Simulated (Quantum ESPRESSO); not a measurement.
## Al3InAs4 (ordered alloy, x = 0.25, cubic ordering, run in its primitive cell, cell built by hand): band edges, effective masses and transport

Aim: where do the bands of Al3InAs4 (ordered alloy, x = 0.25, cubic ordering, run in its primitive cell, cell built by hand) have their extrema, how heavy are electrons and holes, and what Seebeck coefficient follows?

Calculated with Quantum ESPRESSO 7.5; DFT PBEsol, scalar-relativistic, plane waves, GBRV ultrasoft pseudopotentials.

The structure was built from a prototype and need not be the compound's stable phase.

## (1) The starting structure

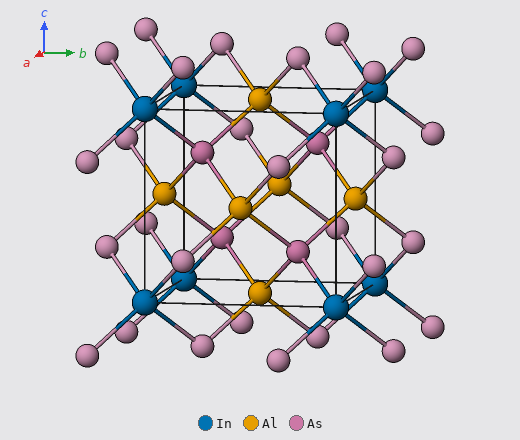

The cell as given, slightly off an axis (indium blue, aluminium orange, arsenic pink). Some periodic images of atoms are drawn too.

## (2) A first look on a coarse mesh

A coarse mesh with broad smearing shows cheaply whether there is a gap and how far the cell is from rest. The later settings follow from it.

The input, probe.in:

```
 &control
    calculation='scf',
    prefix='x',
    outdir='./tmp',
    pseudo_dir='./pseudo',
    tprnfor=.true.,
    tstress=.true.,
    verbosity='high',
 /
 &system
    ibrav=0,
    nat=8,
    ntyp=3,
    ecutwfc=40.0,
    ecutrho=240.0,
    occupations='smearing',
    smearing='gaussian',
    degauss=0.01,
 /
 &electrons
    conv_thr=1.0d-07,
    mixing_beta=0.7,
    electron_maxstep=100,
 /
ATOMIC_SPECIES
 In    114.8180  In.upf
 Al     26.9815  Al.upf
 As     74.9216  As.upf
CELL_PARAMETERS angstrom
     5.760250000    0.000000000    0.000000000
     0.000000000    5.760250000    0.000000000
     0.000000000    0.000000000    5.760250000
ATOMIC_POSITIONS crystal
 In     0.000000000   0.000000000   0.000000000
 Al     0.000000000   0.500000000   0.500000000
 Al     0.500000000   0.000000000   0.500000000
 Al     0.500000000   0.500000000   0.000000000
 As     0.250000000   0.250000000   0.250000000
 As     0.250000000   0.750000000   0.750000000
 As     0.750000000   0.250000000   0.750000000
 As     0.750000000   0.750000000   0.250000000
K_POINTS automatic
 4 4 4 0 0 0
```

On the command line:

```console
$ OMP_NUM_THREADS=1 mpirun -n 4 pw.x -nk 4 -in probe.in > probe.out
```

The program printed:

```text
Program PWSCF v.7.5

     This program is part of the open-source Quantum ESPRESSO suite
     for quantum simulation of materials; please cite
         "P. Giannozzi et al., J. Phys.:Condens. Matter 21 395502 (2009);
         "P. Giannozzi et al., J. Phys.:Condens. Matter 29 465901 (2017);
         "P. Giannozzi et al., J. Chem. Phys. 152 154105 (2020);
     in publications or presentations arising from this work. More details at

     Message from routine setup:
     using ibrav=0 with symmetry is DISCOURAGED, use correct ibrav instead

     G-vector sticks info
     --------------------
     sticks:   dense  smooth     PW     G-vecs:    dense   smooth      PW
     Sum        2249    1489    437                80797    43867    6931

     Using Slab Decomposition

     bravais-lattice index     =            0
     lattice parameter (alat)  =      10.8853  a.u.
     unit-cell volume          =    1289.7947 (a.u.)^3
     number of atoms/cell      =            8
     number of atomic types    =            3
     number of electrons       =        42.00
     number of Kohn-Sham states=           25
     kinetic-energy cutoff     =      40.0000  Ry
     charge density cutoff     =     240.0000  Ry
     scf convergence threshold =      1.0E-07
     mixing beta               =       0.7000
     number of iterations used =            8  plain     mixing
     Exchange-correlation= SLA  PW   PSX  PSC
                           (   1   4  10   8   0   0   0)

     celldm(1)=  10.885295  celldm(2)=   0.000000  celldm(3)=   0.000000
     celldm(4)=   0.000000  celldm(5)=   0.000000  celldm(6)=   0.000000

     crystal axes: (cart. coord. in units of alat)
               a(1) = (   1.000000   0.000000   0.000000 )
               a(2) = (   0.000000   1.000000   0.000000 )
               a(3) = (   0.000000   0.000000   1.000000 )

     reciprocal axes: (cart. coord. in units 2 pi/alat)
               b(1) = (  1.000000  0.000000  0.000000 )
               b(2) = (  0.000000  1.000000  0.000000 )
               b(3) = (  0.000000  0.000000  1.000000 )

     PseudoPot. # 1 for In read from file:
     ./pseudo/In.upf
     Pseudo is Ultrasoft + core correction, Zval = 13.0
     Using radial grid of  889 points,  6 beta functions with:
                l(1) =   0
                l(2) =   0
                l(3) =   1
                l(4) =   1
                l(5) =   2
                l(6) =   2
     Q(r) pseudized with  6 coefficients,  rinner =    1.400   1.400   1.400
                                                       1.400   1.400

     PseudoPot. # 2 for Al read from file:
     ./pseudo/Al.upf
     Pseudo is Ultrasoft + core correction, Zval =  3.0
     Using radial grid of  893 points,  3 beta functions with:
                l(1) =   0
                l(2) =   1
                l(3) =   2
     Q(r) pseudized with  8 coefficients,  rinner =    0.900   0.900   0.900
                                                       0.900   0.900

     PseudoPot. # 3 for As read from file:
     ./pseudo/As.upf
     Pseudo is Ultrasoft + core correction, Zval =  5.0
     Using radial grid of  875 points,  6 beta functions with:
                l(1) =   0
                l(2) =   0
                l(3) =   1
                l(4) =   1
                l(5) =   2
                l(6) =   2
     Q(r) pseudized with  8 coefficients,  rinner =    1.300   1.300   1.300
                                                       1.300   1.300

     atomic species   valence    mass     pseudopotential
     In               13.00   114.81800     In( 1.00)
     Al                3.00    26.98150     Al( 1.00)
     As                5.00    74.92160     As( 1.00)

     24 Sym. Ops. (no inversion) found

                                    s                        frac. trans.

      isym =  1     identity

 cryst.   s( 1) = (     1          0          0      )
                  (     0          1          0      )
                  (     0          0          1      )

 cart.    s( 1) = (  1.0000000  0.0000000  0.0000000 )
                  (  0.0000000  1.0000000  0.0000000 )
                  (  0.0000000  0.0000000  1.0000000 )

      isym =  2     180 deg rotation - cart. axis [0,0,1]

 cryst.   s( 2) = (    -1          0          0      )
                  (     0         -1          0      )
                  (     0          0          1      )

 cart.    s( 2) = ( -1.0000000  0.0000000  0.0000000 )
                  (  0.0000000 -1.0000000  0.0000000 )
                  (  0.0000000  0.0000000  1.0000000 )

      isym =  3     180 deg rotation - cart. axis [0,1,0]

 cryst.   s( 3) = (    -1          0          0      )
                  (     0          1          0      )
                  (     0          0         -1      )

 cart.    s( 3) = ( -1.0000000  0.0000000  0.0000000 )
                  (  0.0000000  1.0000000  0.0000000 )
                  (  0.0000000  0.0000000 -1.0000000 )

      isym =  4     180 deg rotation - cart. axis [1,0,0]

 cryst.   s( 4) = (     1          0          0      )
                  (     0         -1          0      )
                  (     0          0         -1      )

 cart.    s( 4) = (  1.0000000  0.0000000  0.0000000 )
                  (  0.0000000 -1.0000000  0.0000000 )
                  (  0.0000000  0.0000000 -1.0000000 )

      isym =  5     120 deg rotation - cart. axis [-1,-1,-1]

 cryst.   s( 5) = (     0          0          1      )
[...]
cart.    s( 5) = (  0.0000000  1.0000000  0.0000000 )
[...]
isym =  6     120 deg rotation - cart. axis [-1,1,1]

 cryst.   s( 6) = (     0          0         -1      )
[...]
cart.    s( 6) = (  0.0000000 -1.0000000  0.0000000 )
[...]
isym =  7     120 deg rotation - cart. axis [1,1,-1]

 cryst.   s( 7) = (     0          0         -1      )
[...]
cart.    s( 7) = (  0.0000000  1.0000000  0.0000000 )
[...]
isym =  8     120 deg rotation - cart. axis [1,-1,1]

 cryst.   s( 8) = (     0          0          1      )
[...]
cart.    s( 8) = (  0.0000000 -1.0000000  0.0000000 )
[...]
isym =  9     120 deg rotation - cart. axis [1,1,1]

 cryst.   s( 9) = (     0          1          0      )
[...]
cart.    s( 9) = (  0.0000000  0.0000000  1.0000000 )
[...]
isym = 10     120 deg rotation - cart. axis [-1,1,-1]

 cryst.   s(10) = (     0         -1          0      )
[...]
7.8397

     occupation numbers
     1.0000   1.0000   1.0000   1.0000   1.0000   1.0000   1.0000   1.0000
     1.0000   1.0000   1.0000   1.0000   1.0000   1.0000   1.0000   1.0000
     1.0000   1.0000   1.0000   1.0000   1.0000   0.0000   0.0000   0.0000
     0.0000

          k = 0.0000 0.0000-0.5000 (  5478 PWs)   bands (ev):

    -8.9836  -8.9799  -8.9799  -8.7749  -8.7731  -5.9701  -5.6781  -4.5348
    -4.5348  -0.1810   0.1773   1.8578   2.0410   2.1599   2.1898   2.4016
     2.4016   3.8287   3.8287   4.0128   4.0128   7.6281   7.7708   8.7196
     8.8428

     occupation numbers
     1.0000   1.0000   1.0000   1.0000   1.0000   1.0000   1.0000   1.0000
[...]
0.0000

          k = 0.0000 0.2500 0.2500 (  5489 PWs)   bands (ev):

[...]
8.2097

     occupation numbers
[...]
0.0000

          k = 0.0000 0.2500-0.5000 (  5492 PWs)   bands (ev):

[...]
8.8998

     occupation numbers
[...]
0.0000

          k = 0.0000-0.5000-0.5000 (  5472 PWs)   bands (ev):

[...]
8.6299

     occupation numbers
[...]
0.0000

          k = 0.2500 0.2500 0.2500 (  5497 PWs)   bands (ev):

[...]
7.7434

     occupation numbers
[...]
0.0000

          k = 0.2500 0.2500-0.5000 (  5528 PWs)   bands (ev):

[...]
8.7464

     occupation numbers
[...]
0.0000

          k = 0.2500-0.5000-0.5000 (  5512 PWs)   bands (ev):

[...]
8.0361

     occupation numbers
[...]
1.0000   1.0000   1.0000   1.0000   1.0000   1.0000   1.0000   1.0000
     1.0000   1.0000   1.0000   1.0000   1.0000   0.0000   0.0000   0.0000
     0.0000

          k =-0.5000-0.5000-0.5000 (  5520 PWs)   bands (ev):

    -8.9888  -8.9888  -8.9888  -8.7710  -8.7710  -5.4009  -5.0562  -5.0562
    -5.0562  -0.6399  -0.2841  -0.2841  -0.2841   4.3129   4.3129   4.3129
     4.4230   4.4230   4.5545   4.5545   4.5545   6.9578   7.0618   7.0618
     7.0618

     occupation numbers
     1.0000   1.0000   1.0000   1.0000   1.0000   1.0000   1.0000   1.0000
     1.0000   1.0000   1.0000   1.0000   1.0000   1.0000   1.0000   1.0000
     1.0000   1.0000   1.0000   1.0000   1.0000   0.0000   0.0000   0.0000
     0.0000

     the Fermi energy is     5.9130 ev

!    total energy              =    -313.30064255 Ry
     estimated scf accuracy    <          1.4E-09 Ry
     smearing contrib. (-TS)   =      -0.00000000 Ry
     internal energy E=F+TS    =    -313.30064255 Ry

     The total energy is F=E-TS. E is the sum of the following terms:
     one-electron contribution =     -71.37730072 Ry
     hartree contribution      =      58.27784964 Ry
     xc contribution           =    -175.37328011 Ry
     ewald contribution        =    -124.82791136 Ry

     convergence has been achieved in  10 iterations

     Forces acting on atoms (cartesian axes, Ry/au):

     atom    1 type  1   force =     0.00000000    0.00000000    0.00000000
     atom    2 type  2   force =     0.00000000    0.00000000    0.00000000
     atom    3 type  2   force =     0.00000000    0.00000000    0.00000000
     atom    4 type  2   force =     0.00000000    0.00000000    0.00000000
     atom    5 type  3   force =     0.03148213    0.03148213    0.03148213
     atom    6 type  3   force =     0.03148213   -0.03148213   -0.03148213
     atom    7 type  3   force =    -0.03148213    0.03148213   -0.03148213
     atom    8 type  3   force =    -0.03148213   -0.03148213    0.03148213
     The non-local contrib.  to forces
     atom    1 type  1   force =     0.00000000    0.00000000    0.00000000
     atom    2 type  2   force =     0.00000000    0.00000000    0.00000000
     atom    3 type  2   force =     0.00000000    0.00000000    0.00000000
     atom    4 type  2   force =     0.00000000    0.00000000    0.00000000
     atom    5 type  3   force =    -0.01509775   -0.01509775   -0.01509775
     atom    6 type  3   force =    -0.01509775    0.01509775    0.01509775
     atom    7 type  3   force =     0.01509775   -0.01509775    0.01509775
     atom    8 type  3   force =     0.01509775    0.01509775   -0.01509775
     The ionic contribution  to forces
[...]
The local contribution  to forces
[...]
The core correction contribution to forces
[...]
The Hubbard contrib.    to forces
[...]
The SCF correction term to forces
     atom    1 type  1   force =    -0.00000000    0.00000000    0.00000000
     atom    2 type  2   force =     0.00000000   -0.00000000    0.00000000
     atom    3 type  2   force =    -0.00000000   -0.00000000   -0.00000000
     atom    4 type  2   force =    -0.00000000   -0.00000000    0.00000000
     atom    5 type  3   force =     0.00001003    0.00001003    0.00001003
     atom    6 type  3   force =     0.00001003   -0.00001003   -0.00001003
     atom    7 type  3   force =    -0.00001003    0.00001003   -0.00001003
     atom    8 type  3   force =    -0.00001003   -0.00001003    0.00001003

     Total force =     0.109057     Total SCF correction =     0.000035

     Computing stress (Cartesian axis) and pressure

          total   stress  (Ry/bohr**3)                   (kbar)     P=       10.97
   0.00007455   0.00000000   0.00000000           10.97        0.00        0.00
   0.00000000   0.00007455   0.00000000            0.00       10.97        0.00
   0.00000000   0.00000000   0.00007455            0.00        0.00       10.97

     kinetic stress (kbar)   4525.60      0.00      0.00
                                0.00   4525.60      0.00
                                0.00      0.00   4525.60

     local   stress (kbar)   2637.84     -0.00     -0.00
                               -0.00   2637.84     -0.00
                               -0.00     -0.00   2637.84

     nonloc. stress (kbar)  -2833.39      0.00      0.00
                                0.00  -2833.39      0.00
                                0.00      0.00  -2833.39

     hartree stress (kbar)   2215.59      0.00      0.00
                                0.00   2215.59     -0.00
                                0.00     -0.00   2215.59

     exc-cor stress (kbar)  14145.56      0.00      0.00
                                0.00  14145.56      0.00
                                0.00      0.00  14145.56

     corecor stress (kbar) -15934.57      0.00      0.00
                                0.00 -15934.57      0.00
                                0.00      0.00 -15934.57

     ewald   stress (kbar)  -4745.67      0.00      0.00
                                0.00  -4745.67      0.00
                                0.00      0.00  -4745.67

     hubbard stress (kbar)      0.00      0.00      0.00
                                0.00      0.00      0.00
                                0.00      0.00      0.00

     DFT-D   stress (kbar)      0.00      0.00      0.00
[...]
XDM     stress (kbar)      0.00      0.00      0.00
[...]
dft-nl  stress (kbar)      0.00      0.00      0.00
                                0.00      0.00      0.00
                                0.00      0.00      0.00

     TS-vdW  stress (kbar)      0.00      0.00      0.00
                                0.00      0.00      0.00
                                0.00      0.00      0.00

     MDB     stress (kbar)      0.00      0.00      0.00
                                0.00      0.00      0.00
                                0.00      0.00      0.00

     3D-RISM stress (kbar)      0.00      0.00      0.00
                                0.00      0.00      0.00
                                0.00      0.00      0.00

     Writing all to output data dir ./tmp/x.save/ :
     XML data file, charge density, pseudopotentials, collected wavefunctions

   JOB DONE.
```

Wall time 17 s (4 MPI ranks of Arm Neoverse V1, shared host); peak memory 0.18 GiB.

Numbers from this step:

- free energy: -4262.6724 eV
- energy per atom: -532.8340 eV
- volume per atom: 23.89 Å³
- pressure: 1.097 GPa
- gap on the ground-state mesh: 1.279 eV

Force by atom:

| atom | x (eV/Å) | y (eV/Å) | z (eV/Å) | size |
| --- | --- | --- | --- | --- |
| In1 | 0.00 | 0.00 | 0.00 | 0.00 |
| Al2 | 0.00 | 0.00 | 0.00 | 0.00 |
| Al3 | 0.00 | 0.00 | 0.00 | 0.00 |
| Al4 | 0.00 | 0.00 | 0.00 | 0.00 |
| As5 | 0.81 | 0.81 | 0.81 | 1.40 |
| As6 | 0.81 | -0.81 | -0.81 | 1.40 |
| As7 | -0.81 | 0.81 | -0.81 | 1.40 |
| As8 | -0.81 | -0.81 | 0.81 | 1.40 |

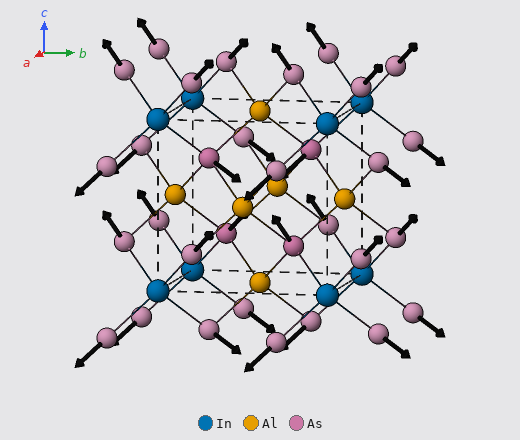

Force as arrows, the longest 1.40 eV/Å. Some periodic images of atoms are drawn too.

The cell starts compressed (1.1 GPa), and the mesh shows a gap of 1.28 eV.

[end of part 1 of 7]

[Launcher and loader lines and one remark on files are left out of these logs.]

[Logs are printed without paths, hosts, clocks, repeated set-up lines and the standing remarks that a program may print on its own settings, such as how far it seeks lower states.]

[Hosts, paths, dates, database ids (printed as entryN), source tags and the programs' standing remarks are cut or masked in the printed files.]
